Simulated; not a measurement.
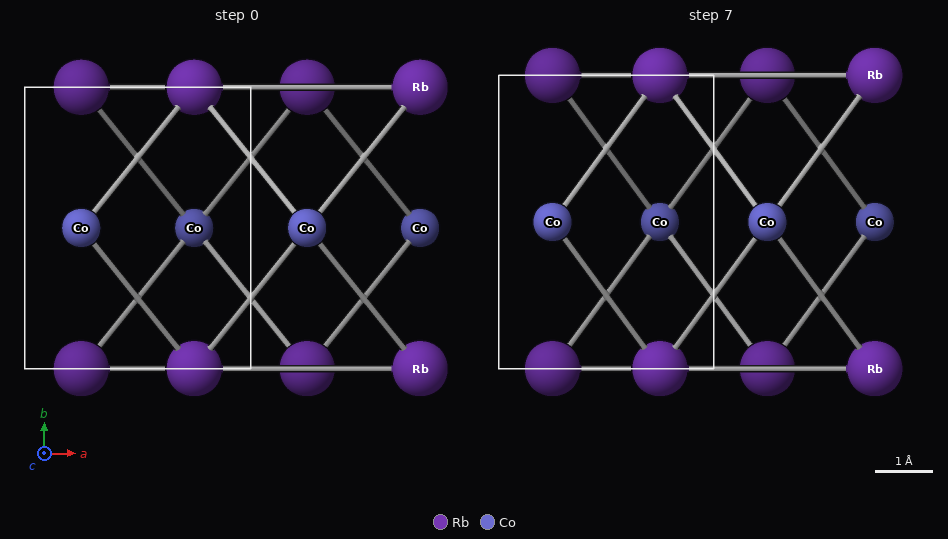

The structure of crystalline RbCo (built on the AuCd (B19)_51 type) before (left) and after (right) a relaxation, at one scale.

A ball-and-stick model of the cell of the calculation, repeated 2 × 1 × 1 with one cell outlined, seen along the c axis.

Case: AuCd (B19) type (Pmma, No. 51).

The calculation used an electronic-structure code, DFT PBE, scalar-relativistic, plane waves, PAW. Set-up: plane-wave cutoff 420 eV; k-point mesh 12 × 10 × 6; occupations gaussian; smearing width 0.1 eV; collinear spin; cell and atoms relaxed; force threshold 0.01 eV/Å; at most 80 steps.

> Describe what moved and what it gained.

The run was cut off at its time limit before the relaxation converged, so the last structure is only a point on the way. After 5 accepted moves (7 points after the start) the energy has fallen by 8.1 meV per atom. Largest force component: 0.064 eV/Å at the start, 0.0029 eV/Å at the end. The pressure goes from −0.20 to 0.01 GPa. The line search rejected the trial step at point 3 of the run. The SCF was repeated once at an unchanged geometry on a basis and grid sized afresh for the cell, which shifted the energy by 0.2 meV per atom at most. The largest moves relative to the cell, 0.075 Å, are those of Rb atoms. Largest moves by element: Rb 0.075 Å, Co 0.054 Å. The drawn cell changes as follows: a 3.979 → 3.785 Å (−4.9 %), b 4.955 → 5.164 Å (+4.2 %), c 8.610 → 8.814 Å (+2.4 %); the volume changes by +1.5 %. Some distances before and after: Rb–Rb 3.979 → 3.785 Å, Co–Rb 3.520 → 3.621 Å, Co–Co 2.211 → 2.187 Å, Co–Rb 3.529 → 3.511 Å. The space group stays Pmma (No. 51). Cost: 26 min on 1 thread of Arm Neoverse V1 (shared host), peak memory 1.4 GiB.
